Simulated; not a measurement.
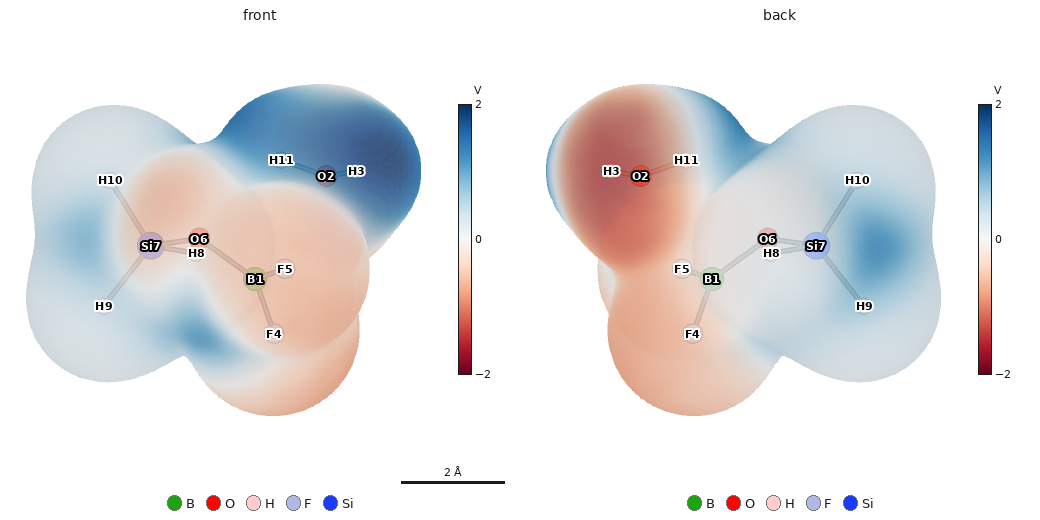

BF₂H₃OSi···H₂O. The molecular electrostatic potential painted on the density surface at 0.001 e/bohr³, seen from the front and from behind; red is negative and blue positive.

Not at a stationary point (largest force 0.8 eV/Å).

These are results of RKS PBE-D4/def2-SVP, not measurements.

```tsv
atom	x (Å)	y (Å)	z (Å)
B	0.1497	0.6075	0.0553
O	-0.7284	-0.8114	2.0531
H	-1.3752	-1.3271	1.5318
F	1.3902	0.1672	-0.1821
F	-0.8522	0.1192	-0.6805
O	-0.0956	1.6723	0.9071
Si	1.0451	2.5057	1.8598
H	1.9325	1.5364	2.5834
H	1.8624	3.4173	0.9915
H	0.2389	3.3099	2.8339
H	-1.1328	0.0939	2.0583
```

Question: Which sites attract a positive test charge, and which a negative one?

Answer: A positive charge is drawn to the negative regions and a negative charge to the positive ones. The most negative region (about −1.3 V, or −30 kcal/mol for a unit charge) lies over O2, the most positive (about +1.8 V, or +42 kcal/mol for a unit charge) over H3. O2 is a likely acceptor of a hydrogen bond.

Time and hardware: a run of the PBE-D4/def2-SVP relaxation behind this (11 atoms in its input) took 29 s of wall time on 4 threads of Intel Xeon Platinum 8259CL (Skylake/Cascade Lake), with a peak memory of 0.19 GiB. The host was shared, so the time is rough. The program was a development build.
